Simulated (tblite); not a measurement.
# C5H12Si: geometry relaxation (part 1 of 4)

- system: C5H12Si
- method: GFN2-xTB geometry optimisation, gas phase (tblite 0.8.0)

It belongs to a series of runs on one base structure; here: constitutional isomer.

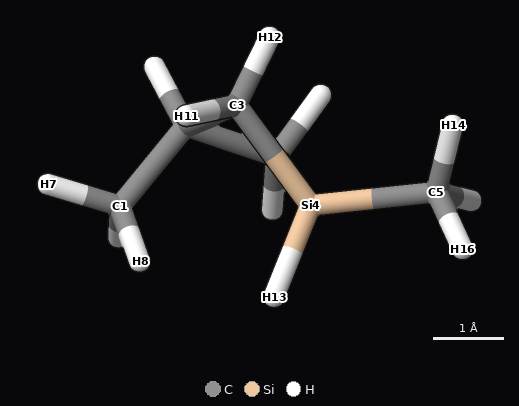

**Figure 1.** The structure as given in the input (stick view, seen at a tilt; atoms are numbered from 1 in the order of the input).

### Input
```
{"job": {"kind": "relax", "xc": "GFN2-xTB", "basis": "xTB"}, "charge": 0, "multiplicity": 1}
C     -2.135900     0.043200     0.148500
C     -1.145900    -0.676200    -0.712500
C      0.038100     0.136400    -1.187500
Si     0.767700     0.050900     0.482400
C      2.564100    -0.347500     0.633800
C     -0.215000    -1.487000     0.159800
H     -2.978600     0.468300    -0.439600
H     -1.702300     0.863600     0.759000
H     -2.583800    -0.711000     0.842900
H     -1.661900    -1.293100    -1.464600
H     -0.336600     1.166800    -1.436600
H      0.596100    -0.324000    -2.003600
H      0.257700     0.963000     1.503900
H      3.067800    -0.314100    -0.353000
H      2.653000    -1.329800     1.128500
H      3.062100     0.391900     1.305400
H     -0.645200    -1.923300     1.081500
H      0.389900    -2.201300    -0.459800
```

The first line tells a small driver script what to run in tblite; the rest is the geometry in Å.

Run on 1 CPU thread, shared host.

Run as:
```bash
OMP_NUM_THREADS=1 python <driver script> task.json out
```

### The program's output
```
step      E/eV     max force
  0    -502.91284    4.383
  1    -503.28347    1.423
  2    -503.39113    1.260
  3    -503.54887    0.754
  4    -503.62117    0.562
  5    -503.67203    0.465
  6    -503.69512    0.407
  7    -503.71381    0.306
  8    -503.72901    0.347
  9    -503.74607    0.340
 10    -503.76207    0.362
 11    -503.77861    0.321
 12    -503.79382    0.276
 13    -503.80544    0.254
 14    -503.81403    0.229
 15    -503.82223    0.199
 16    -503.83251    0.336
 17    -503.84581    0.393
 18    -503.85887    0.295
 19    -503.86775    0.180
 20    -503.87381    0.167
 21    -503.87977    0.211
 22    -503.88588    0.231
 23    -503.89070    0.159
 24    -503.89371    0.114
 25    -503.89628    0.104
 26    -503.89965    0.152
 27    -503.90405    0.208
 28    -503.90848    0.210
 29    -503.91175    0.149
 30    -503.91422    0.129
 31    -503.91725    0.141
 32    -503.92167    0.199
 33    -503.92658    0.224
 34    -503.93028    0.185
 35    -503.93271    0.144
 36    -503.93509    0.140
 37    -503.93826    0.189
 38    -503.94179    0.188
 39    -503.94507    0.158
 40    -503.94829    0.137
 41    -503.95200    0.143
 42    -503.95614    0.190
 43    -503.95929    0.126
 44    -503.96053    0.150
 45    -503.96201    0.106
 46    -503.96292    0.068
 47    -503.96395    0.060
 48    -503.96475    0.074
 49    -503.96541    0.064
 50    -503.96595    0.051
 51    -503.96642    0.063
 52    -503.96679    0.056
 53    -503.96720    0.042
 54    -503.96768    0.047
 55    -503.96816    0.048
 56    -503.96856    0.044
 57    -503.96889    0.047
 58    -503.96926    0.047
 59    -503.96970    0.059
 60    -503.97011    0.054
 61    -503.97040    0.038
 62    -503.97060    0.035
 63    -503.97082    0.034
 64    -503.97108    0.053
 65    -503.97139    0.054
 66    -503.97182    0.049
 67    -503.97248    0.065
 68    -503.97344    0.078
 69    -503.97461    0.080
 70    -503.97580    0.081
 71    -503.97697    0.089
 72    -503.97814    0.083
 73    -503.97904    0.073
 74    -503.97917    0.128
 75    -503.98026    0.057
 76    -503.98084    0.045
 77    -503.98208    0.075
 78    -503.98276    0.076
 79    -503.98345    0.071
 80    -503.98393    0.057
 81    -503.98436    0.047
 82    -503.98480    0.054
 83    -503.98521    0.052
 84    -503.98556    0.063
 85    -503.98591    0.047
 86    -503.98640    0.048
 87    -503.98682    0.051
 88    -503.98712    0.052
 89    -503.98738    0.031
 90    -503.98755    0.026
 91    -503.98769    0.021
 92    -503.98776    0.027
 93    -503.98785    0.024
 94    -503.98794    0.020
 95    -503.98811    0.030
 96    -503.98822    0.029
 97    -503.98833    0.026
 98    -503.98841    0.024
 99    -503.98849    0.021
100    -503.98859    0.025
101    -503.98876    0.028
102    -503.98892    0.024
103    -503.98907    0.043
104    -503.98920    0.023
105    -503.98934    0.024
106    -503.98949    0.029
107    -503.98958    0.024
108    -503.98968    0.018
109    -503.98974    0.012
110    -503.98978    0.012
111    -503.98981    0.012
112    -503.98984    0.011
113    -503.98986    0.012
114    -503.98989    0.011
115    -503.98991    0.010
116    -503.98993    0.009
```

### Trajectory as extended XYZ (Å, eV, eV/Å), 45 of the 117 frames kept, from step=0 to step=116
```
18
Properties=species:S:1:pos:R:3:forces:R:3 step=0 energy=-502.91284
C    -2.1359    0.0432    0.1485   -1.3450   0.3510   0.5310
C    -1.1459   -0.6762   -0.7125    0.4690  -1.3640  -0.3610
C     0.0381    0.1364   -1.1875   -1.6840   3.3380  -2.2870
Si    0.7677    0.0509    0.4824    1.1210   0.2610   1.3270
C     2.5641   -0.3475    0.6338    1.5380   0.3500   0.6020
C    -0.2150   -1.4870    0.1598   -0.2180  -2.0520   1.7150
H    -2.9786    0.4683   -0.4396    0.5620  -0.1760   0.2760
H    -1.7023    0.8636    0.7590   -0.3770  -0.6560  -0.5520
H    -2.5838   -0.7110    0.8429    0.2350   0.6850  -0.4130
H    -1.6619   -1.2931   -1.4646    0.0190   0.3160  -0.0010
H    -0.3366    1.1668   -1.4366    0.6190  -0.6760  -0.6890
H     0.5961   -0.3240   -2.0036   -0.2500   0.2990   0.0670
H     0.2577    0.9630    1.5039    0.1860   0.0940   0.0780
H     3.0678   -0.3141   -0.3530   -0.1560  -0.2710   0.8580
H     2.6530   -1.3298    1.1285    0.3140   0.5000  -0.5240
H     3.0621    0.3919    1.3054   -0.2240  -0.6440  -0.6690
H    -0.6452   -1.9233    1.0815   -0.0370  -0.6250  -0.8080
H     0.3899   -2.2013   -0.4598   -0.7730   0.2680   0.8510
18
Properties=species:S:1:pos:R:3:forces:R:3 step=3 energy=-503.54887
C    -2.1661    0.0323    0.1471    0.2280  -0.1710  -0.3220
C    -1.1276   -0.7130   -0.7002   -0.3340   0.2960  -0.0870
C    -0.0220    0.2214   -1.2258    0.0850   0.0610   0.4940
Si    0.8022    0.0436    0.4961   -0.0990   0.2160  -0.1110
C     2.6235   -0.3392    0.6575   -0.4970   0.0920  -0.0350
C    -0.2096   -1.5266    0.2188   -0.3410   0.3820   0.1370
H    -2.9630    0.4661   -0.4383   -0.1500   0.0130  -0.3030
H    -1.7249    0.8283    0.7274    0.0890   0.1040   0.0180
H    -2.5870   -0.6790    0.8341   -0.3800  -0.2280   0.2890
H    -1.6626   -1.2828   -1.4738    0.2010  -0.0030   0.0990
H    -0.3338    1.2101   -1.5199   -0.1620   0.0750  -0.4450
H     0.5692   -0.2846   -1.9974   -0.2650   0.3690   0.0180
H     0.2737    0.9742    1.5170    0.2890  -0.1110  -0.0790
H     3.0750   -0.3335   -0.3100    0.4840  -0.0690  -0.3300
H     2.6884   -1.3110    1.1002    0.4220  -0.4060   0.1720
H     3.0814    0.3803    1.2900    0.5630   0.3700   0.3390
H    -0.6733   -1.9999    1.0667   -0.2280  -0.4620   0.0020
H     0.3480   -2.2100   -0.4012    0.0930  -0.5260   0.1430
18
Properties=species:S:1:pos:R:3:forces:R:3 step=5 energy=-503.67203
C    -2.1721    0.0165    0.1323   -0.2510   0.1420   0.1760
C    -1.1326   -0.7113   -0.6945   -0.1140   0.1980  -0.1280
C    -0.0437    0.2564   -1.2120    0.1020   0.0790   0.0940
Si    0.8085    0.0486    0.4909   -0.1060   0.1220   0.0830
C     2.6336   -0.3319    0.6674    0.0340  -0.0140  -0.0650
C    -0.2216   -1.5235    0.2465   -0.2680  -0.0600  -0.2070
H    -2.9639    0.4653   -0.4557   -0.0960  -0.0860  -0.2550
H    -1.7316    0.8156    0.7114    0.1050   0.1250   0.0410
H    -2.6100   -0.6733    0.8434   -0.2640  -0.1420   0.0260
H    -1.6523   -1.2800   -1.4756    0.2080  -0.0790   0.0370
H    -0.3454    1.2420   -1.5880   -0.1590  -0.4070   0.1600
H     0.5396   -0.2419   -1.9921   -0.1060   0.1610   0.0160
H     0.2985    0.9752    1.5212    0.2410  -0.0690  -0.0480
H     3.1048   -0.3468   -0.3026    0.2610   0.0610  -0.0960
H     2.7308   -1.3202    1.0944    0.2260  -0.0350   0.1610
H     3.1222    0.3923    1.2989    0.2010  -0.0010   0.0320
H    -0.7027   -2.0650    1.0617   -0.0730   0.1560  -0.1460
H     0.3294   -2.2413   -0.3592    0.0600  -0.1510   0.1190
18
Properties=species:S:1:pos:R:3:forces:R:3 step=8 energy=-503.72901
C    -2.1968    0.0217    0.1392   -0.0260  -0.0230  -0.0850
C    -1.1446   -0.6955   -0.6969    0.0290  -0.1550   0.1130
C    -0.0475    0.2698   -1.1965   -0.1220  -0.1280  -0.0220
Si    0.8086    0.0493    0.4947    0.2150  -0.2710   0.0270
C     2.6486   -0.3313    0.6656    0.2190  -0.0350  -0.0080
C    -0.2440   -1.5240    0.2373    0.1520   0.0080   0.0410
H    -2.9742    0.4563   -0.4853   -0.0290  -0.0320   0.0100
H    -1.7294    0.8212    0.7085   -0.1820  -0.0340  -0.0210
H    -2.6453   -0.6805    0.8449   -0.0900   0.1240  -0.1570
H    -1.6300   -1.2861   -1.4769   -0.0130   0.0190  -0.0940
H    -0.3708    1.2239   -1.5967   -0.2020   0.1190   0.1870
H     0.5209   -0.2120   -1.9901    0.0630  -0.0560  -0.0340
H     0.3320    0.9735    1.5236    0.1180   0.0720   0.1120
H     3.1402   -0.3451   -0.3037    0.0410   0.0440   0.1010
H     2.7697   -1.3201    1.1059    0.0880   0.1630   0.0020
H     3.1545    0.3919    1.3004   -0.0290  -0.1070  -0.1220
H    -0.7259   -2.0710    1.0459   -0.1560   0.2200  -0.0270
H     0.3253   -2.2649   -0.3317   -0.0760   0.0730  -0.0210
18
Properties=species:S:1:pos:R:3:forces:R:3 step=11 energy=-503.77861
C    -2.2245    0.0224    0.1299    0.1550  -0.1550  -0.2340
C    -1.1533   -0.7016   -0.6890    0.0900  -0.0650  -0.0930
C    -0.0649    0.2683   -1.1827    0.0820   0.0370   0.0370
Si    0.8381    0.0184    0.5039   -0.0370   0.1710  -0.0880
C     2.6907   -0.3362    0.6601   -0.0880   0.0140  -0.0010
C    -0.2502   -1.5247    0.2370   -0.0120   0.0020   0.1980
H    -2.9906    0.4425   -0.5177    0.0240   0.0610   0.0120
H    -1.7580    0.8226    0.7026   -0.2170  -0.0770  -0.0540
H    -2.7004   -0.6710    0.8226   -0.0250   0.0490  -0.0660
H    -1.6085   -1.2899   -1.4905   -0.1240   0.0160   0.0180
H    -0.4297    1.2166   -1.5672   -0.0070   0.1200   0.2240
H     0.5085   -0.1889   -1.9921   -0.0480  -0.0290   0.0290
H     0.3920    0.9766    1.5389    0.1370  -0.1330  -0.0630
H     3.1898   -0.3367   -0.2972    0.0730  -0.0530  -0.1380
H     2.8286   -1.3031    1.1222    0.0960  -0.1820  -0.0040
H     3.1888    0.3832    1.2886    0.0450   0.2340   0.0890
H    -0.7758   -2.0399    1.0293   -0.0710   0.0070   0.2600
H     0.3107   -2.2818   -0.3102   -0.0710  -0.0170  -0.1250
18
Properties=species:S:1:pos:R:3:forces:R:3 step=13 energy=-503.80544
C    -2.2315    0.0116    0.1075   -0.0710   0.0010  -0.0090
C    -1.1496   -0.7130   -0.6888   -0.0010   0.0990  -0.0820
C    -0.0718    0.2700   -1.1745    0.1070   0.0880   0.0390
Si    0.8560    0.0085    0.5029   -0.0740   0.1530  -0.0990
C     2.7152   -0.3383    0.6577    0.0010   0.0250   0.0130
C    -0.2517   -1.5268    0.2521   -0.1600  -0.0360   0.0040
H    -2.9973    0.4387   -0.5349    0.0570   0.0400  -0.1390
H    -1.7935    0.8159    0.6940   -0.0320  -0.0280  -0.0460
H    -2.7333   -0.6596    0.8013    0.0120  -0.1270  -0.0470
H    -1.6064   -1.2908   -1.4987   -0.0290  -0.0520   0.0690
H    -0.4650    1.2238   -1.5311    0.1570  -0.0430   0.1950
H     0.4989   -0.1785   -1.9916   -0.0770   0.0820   0.0060
H     0.4373    0.9701    1.5450    0.0790  -0.1220  -0.0620
H     3.2219   -0.3358   -0.2997   -0.0050  -0.0700  -0.0450
H     2.8696   -1.3023    1.1291    0.0450  -0.0820  -0.0720
H     3.2090    0.3924    1.2846   -0.0400   0.1420   0.0100
H    -0.8106   -2.0190    1.0394    0.1190  -0.0330   0.2200
H     0.2941   -2.2899   -0.3059   -0.0870  -0.0360   0.0430
18
Properties=species:S:1:pos:R:3:forces:R:3 step=16 energy=-503.83251
C    -2.2483    0.0032    0.0850   -0.1060   0.0800   0.0410
C    -1.1500   -0.7126   -0.6930   -0.1020  -0.0160   0.1490
C    -0.0680    0.2761   -1.1612   -0.1140  -0.0970  -0.0150
Si    0.8685    0.0071    0.4902    0.1230  -0.3030   0.0770
C     2.7376   -0.3373    0.6558    0.0260  -0.0050  -0.0470
C    -0.2695   -1.5285    0.2661    0.0560   0.0690   0.0040
H    -2.9960    0.4405   -0.5713    0.0050  -0.0120  -0.1380
H    -1.8290    0.8072    0.6815    0.0650   0.0330   0.0330
H    -2.7607   -0.6683    0.7722    0.0020  -0.1160  -0.1180
H    -1.6072   -1.2984   -1.4976    0.0720  -0.0150   0.0170
H    -0.4742    1.2322   -1.4716    0.1400   0.1510   0.0200
H     0.4824   -0.1574   -1.9940    0.0140   0.1050  -0.1090
H     0.4869    0.9506    1.5456   -0.0410   0.0400   0.0620
H     3.2477   -0.3439   -0.3049   -0.0620   0.0040   0.0710
H     2.9107   -1.3069    1.1235   -0.0410   0.1570  -0.0670
H     3.2183    0.4162    1.2785   -0.1040  -0.0980  -0.1220
H    -0.8226   -2.0016    1.0773    0.1780   0.0520  -0.0120
H     0.2648   -2.3015   -0.2938   -0.1130  -0.0270   0.1540
18
Properties=species:S:1:pos:R:3:forces:R:3 step=18 energy=-503.85887
C    -2.2803    0.0016    0.0626    0.0640   0.0050  -0.0520
C    -1.1612   -0.7109   -0.6867    0.0140  -0.0920   0.1310
C    -0.0720    0.2777   -1.1453   -0.1050  -0.0610  -0.0160
Si    0.8927   -0.0191    0.4827    0.0160  -0.2510   0.1550
C     2.7659   -0.3365    0.6483   -0.0740  -0.0380  -0.1030
C    -0.2899   -1.5253    0.2829    0.1930   0.0470   0.1120
H    -2.9947    0.4409   -0.6313   -0.0290  -0.0430   0.0280
H    -1.8652    0.8006    0.6695   -0.0120   0.0150   0.0730
H    -2.7969   -0.6918    0.7263   -0.0720   0.0440  -0.1410
H    -1.5992   -1.3098   -1.4932    0.0830   0.0270   0.0150
H    -0.4720    1.2519   -1.3964    0.1070   0.1750  -0.0660
H     0.4611   -0.1190   -2.0068   -0.0180   0.0860  -0.0980
H     0.5458    0.9288    1.5506   -0.0900   0.0250   0.0310
H     3.2763   -0.3530   -0.3073   -0.0040   0.0840  -0.0800
H     2.9595   -1.2999    1.1125   -0.0500   0.0910   0.0810
H     3.2227    0.4375    1.2609   -0.0340  -0.1240  -0.0880
H    -0.8205   -1.9756    1.1220    0.0690   0.0890  -0.0650
H     0.2190   -2.3211   -0.2630   -0.0590  -0.0780   0.0830
18
Properties=species:S:1:pos:R:3:forces:R:3 step=21 energy=-503.87977
C    -2.2979    0.0003    0.0421    0.0520  -0.0340   0.0080
C    -1.1632   -0.7156   -0.6728    0.1200   0.0570  -0.0620
C    -0.0789    0.2790   -1.1334    0.1520   0.1060   0.0510
Si    0.9087   -0.0541    0.4891   -0.0490   0.1980  -0.0530
C     2.7808   -0.3406    0.6312    0.0000  -0.0390  -0.0520
C    -0.2900   -1.5235    0.3049   -0.0430  -0.1030  -0.0320
H    -2.9945    0.4368   -0.6730    0.0310  -0.0120   0.0570
H    -1.8963    0.7948    0.6672   -0.0690  -0.0390   0.0330
H    -2.8333   -0.7042    0.6758   -0.1100   0.0610  -0.0340
H    -1.5838   -1.3171   -1.4861    0.0760  -0.0180   0.0390
H    -0.4551    1.2794   -1.3436    0.0480  -0.0660  -0.0030
H     0.4396   -0.0794   -2.0242   -0.0690   0.0400   0.0330
H     0.5795    0.9112    1.5556   -0.0950  -0.0540  -0.0150
H     3.2961   -0.3511   -0.3205   -0.0290   0.0370  -0.1150
H     2.9913   -1.2880    1.1134   -0.0110  -0.0410   0.0650
H     3.2220    0.4424    1.2380    0.0210  -0.0130  -0.0330
H    -0.8125   -1.9471    1.1554   -0.0740   0.0330   0.0920
H     0.1788   -2.3464   -0.2305    0.0490  -0.1140   0.0220
18
Properties=species:S:1:pos:R:3:forces:R:3 step=24 energy=-503.89371
C    -2.3044   -0.0057    0.0263   -0.0540  -0.0100   0.0320
C    -1.1507   -0.7139   -0.6663   -0.0100   0.0220   0.0090
C    -0.0681    0.2904   -1.1189    0.0040   0.0060  -0.0230
Si    0.9178   -0.0629    0.4885    0.0650   0.0100  -0.0410
C     2.7918   -0.3483    0.6113    0.0440   0.0300   0.0310
C    -0.2906   -1.5318    0.3200   -0.0070   0.0220  -0.0080
H    -2.9896    0.4327   -0.6975    0.0810   0.0510  -0.0370
H    -1.9294    0.7851    0.6715   -0.0230  -0.0370   0.0330
H    -2.8756   -0.7056    0.6319   -0.0130  -0.0390   0.0300
H    -1.5602   -1.3239   -1.4773    0.0800   0.0090  -0.0360
H    -0.4369    1.2967   -1.3050   -0.0430  -0.0220   0.0350
H     0.4167   -0.0442   -2.0345    0.0660  -0.0230   0.0310
H     0.5897    0.8925    1.5595   -0.1020  -0.0130   0.0280
H     3.3057   -0.3454   -0.3448   -0.0850  -0.0740   0.0180
H     3.0128   -1.2820    1.1205   -0.0170  -0.0080  -0.1100
H     3.2245    0.4429    1.2142    0.0420   0.0300  -0.0430
H    -0.8162   -1.9191    1.1896   -0.0490   0.0510  -0.0280
H     0.1539   -2.3806   -0.2007    0.0220  -0.0050   0.0770
```

Run time: the GFN2-xTB geometry optimisation behind this (18 atoms in its input) needed 0.76 s of wall time on one thread of Arm Neoverse V1, with a peak memory of 0.18 GiB. The machine was shared, so the time is rough.
